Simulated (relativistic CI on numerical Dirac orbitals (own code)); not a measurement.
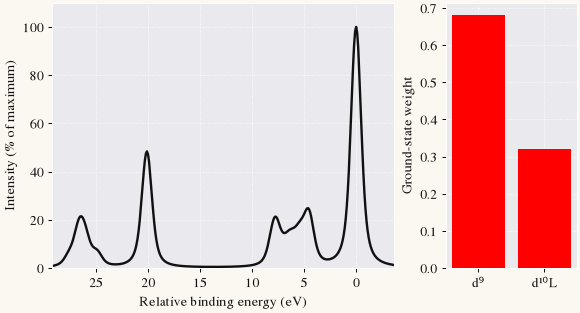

2p photoemission of nominal Cu²⁺ (d⁹) with Δ = 1.6, U_dd = 7.2, U_pd = 6.2, 10Dq = 0.35 (ligand 1), V(eg) = 1.6, V(t2g) = −0.87 eV, final-state hopping scaled by 1. Charge-transfer multiplet model of a cubic metal–ligand cluster, up to 1 ligand hole (L), atomic integrals computed for Dirac–Coulomb–Breit ions and scaled by 0.9, 20 K, Voigt broadening (Lorentzian 0.6 eV, Gaussian 0.8 eV). Energies are counted from the highest peak in the lower part of the range.

### What does the figure show?

The main maxima lie at 0.0 eV (100), 4.6 eV (25), 7.7 eV (21), 20.1 eV (48) and 26.4 eV (21), heights in % of the largest. The features below about 14 eV belong to the 2p₃/₂ hole, those above mostly to the 2p₁/₂ hole. The ground state is 68 % d⁹ and 32 % d¹⁰L, with 9.32 d electrons and S = 0.50.
